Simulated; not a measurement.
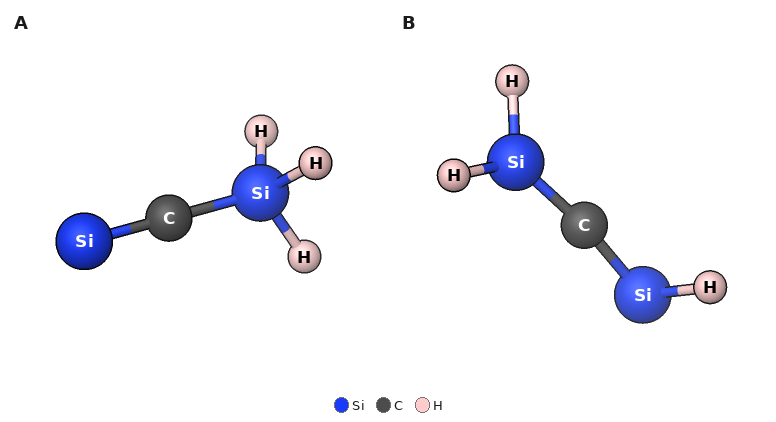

2 stationary structures of one formula. Charge −1, singlet. Geometries: PBE0-D4/def2-TZVPD. Electronic energies: ωB97M-V/def2-TZVPPD, without zero-point energy. No frequency run is at hand to confirm each as a minimum.

Question: Rank them by energy, lowest first.

Answer: A is lowest; B lies 29.3 kcal/mol above it.

Cost: of two timed runs behind this (wB97M-V/def2-TZVPPD; inputs of 6 atoms), the shorter took 10 s of wall time and the longer 11 s, on 2 threads of Arm Neoverse V1. The hosts were shared, and the program was a development build.
